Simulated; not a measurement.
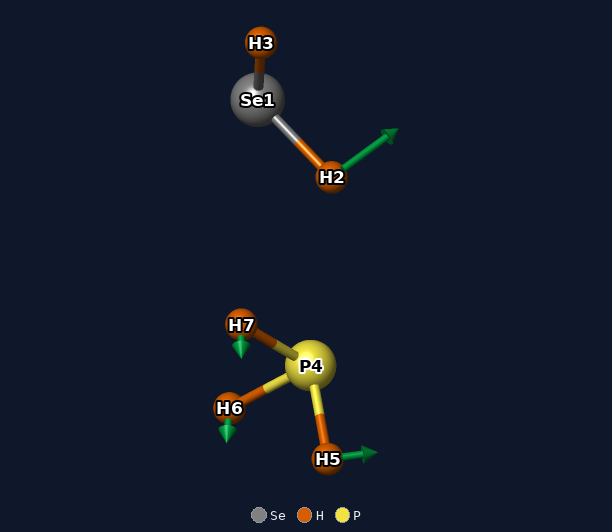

The arrows show one normal mode. Harmonic vibrations computed with RKS PBE0-D4/def2-TZVP at a stationary point of the same level.

> Estimate its harmonic wavenumber.

171 cm⁻¹; it is mode 6 of 15 counted from the lowest.

Run time: the PBE0-D4/def2-TZVP vibrational analysis behind this (7 atoms in its input) took 44 s of wall time on 2 threads (processor not recorded). The program was a development build.
